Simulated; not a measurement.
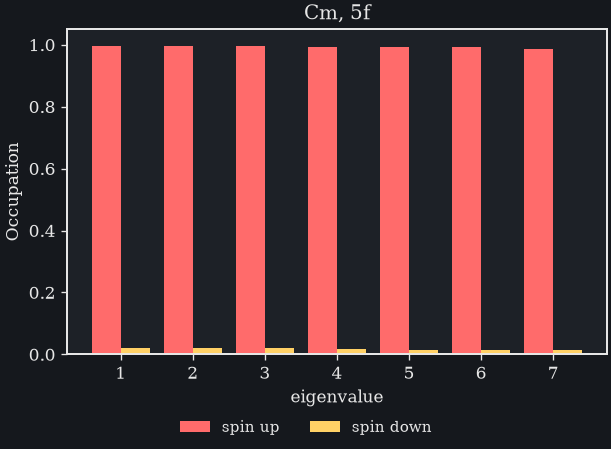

Eigenvalues of the local occupation matrix of the f shell (Löwdin-orthogonalised atomic projectors).

This input was run:

```
crystal:
  lattice:
    - [0.0, 2.9698503101, 2.9698503101]
    - [2.9698503101, 0.0, 2.9698503101]
    - [2.9698503101, 2.9698503101, 0.0]
  atoms:
    - { symbol: Cm, position: [0.0, 0.0, 0.0], spin: 6.0 }
    - { symbol: C, position: [0.25, 0.25, 0.25] }
basis:
  ecutwfc: 420
  ecutrho_ratio: 4
kpoints:
  mp_grid: { grid: [4, 4, 4] }
hamiltonian:
  xc: pbesol
  hubbard: { sites: [{ species: Cm, l: f, u_eff: 2.0 }] }
scf:
  occupations: { method: gaussian, width: 0.05 }
output:
  forces: true
  stress: true
  eigenvalues: true
  populations: true
  hubbard: { sites: [{ species: Cm, l: f }] }
magnetization:
  spin_polarized: true
```

Run as:
```bash
dft run input.yaml --threads 4 --pin off --max-ram 9216MiB --backend cpu --events-out ev --progress --plain --runs-dir out
```

Q: How many states of the shell are filled, counting eigenvalues over 0.6?

A: Counting eigenvalues over 0.6 as filled, Cm has 7 filled f states (f⁷), 7 up and 0 down; the eigenvalues sum to 7.1.

The run may have settled in a state above the lowest, so this need not be the ground state. The structure was built from a prototype or by substitution, so it need not be a known phase. The k mesh is coarse for this system. The cell is at −14 GPa in this functional. Spin-orbit coupling is left out, which matters for Cm.

Timing: the PBEsol+U single point behind this (2 atoms in its input) needed 6.9 s on 4 threads of Arm Neoverse N1, with a peak memory of 0.38 GiB. The host was shared with other jobs. The program was a development build.
